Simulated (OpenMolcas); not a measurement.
**C4H10Zn (diethylzinc (DEZ)): methods side by side**

C4H10Zn has 15 atoms, charge 0, and is taken as a singlet. SMILES: `CC[Zn]CC`. Geometry: relaxed at PBE0-D4/def2-TZVP.

```tsv
atom	x (Å)	y (Å)	z (Å)
C	0.2353	1.9802	1.8074
C	1.0390	0.6861	1.6791
Zn	0.5213	-0.4799	0.1939
C	0.0004	-1.6428	-1.2926
C	-1.1573	-1.1316	-2.1501
H	-0.8305	1.7866	1.9579
H	0.5703	2.5897	2.6540
H	0.3201	2.6047	0.9136
H	0.9618	0.1052	2.6055
H	2.1048	0.9179	1.5687
H	-0.2478	-2.6271	-0.8786
H	0.8856	-1.8050	-1.9186
H	-0.9296	-0.1665	-2.6116
H	-1.4024	-1.8231	-2.9640
H	-2.0707	-0.9944	-1.5645
```

Quantity: the energy change with the C4–H12 bond stretched from 1.096 to 2.412 Å, in eV. The values are calculated.

| level | kind | program | value (eV) | CPU time (all runs) |
| --- | --- | --- | --- | --- |
| HF/6-31G* (spherical functions) (restricted) | Hartree–Fock | OpenMolcas | 5.11 | 37 s |
| SVWN5/6-31G* (spherical functions) (restricted) | LDA | OpenMolcas | 4.27 | 1.8 min |
| BLYP/6-31G* (spherical functions) (restricted) | GGA | OpenMolcas | 3.99 | 2.6 min |
| revPBE/6-31G* (spherical functions) (restricted) | GGA | OpenMolcas | 4.09 | 2.1 min |
| M06-L/6-31G* (spherical functions) (restricted) | meta-GGA | OpenMolcas | 4.37 | 2.6 min |
| B3LYP/6-31G* (Cartesian functions) (restricted) | global hybrid | OpenMolcas | 4.37 | 2.3 min |
| B2PLYP/6-31G* (spherical functions) (restricted) | double hybrid | OpenMolcas | 4.46 | 80 s |
| MP2/6-31G* (spherical functions) (restricted) | perturbation theory | OpenMolcas | 4.73 | 33 s |

The first shape isn't each level's own minimum. The values span 3.99 to 5.11 eV. Times are those of the runs behind each value, whatever else they computed, on shared processors of several kinds: orders of magnitude only.

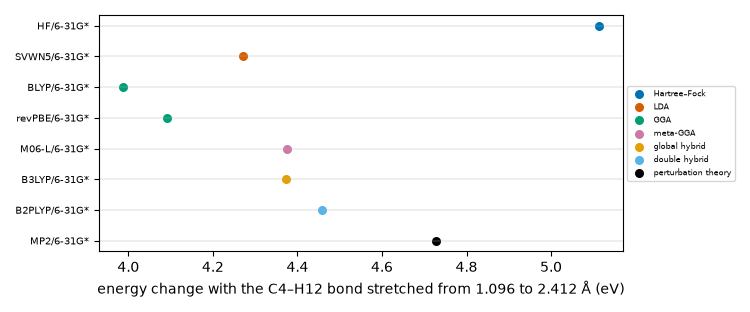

The values of the table, level by level.

Hardware for the timed runs behind this: one thread of Intel Xeon Platinum 8488C (Sapphire Rapids). The hosts were shared with other jobs.
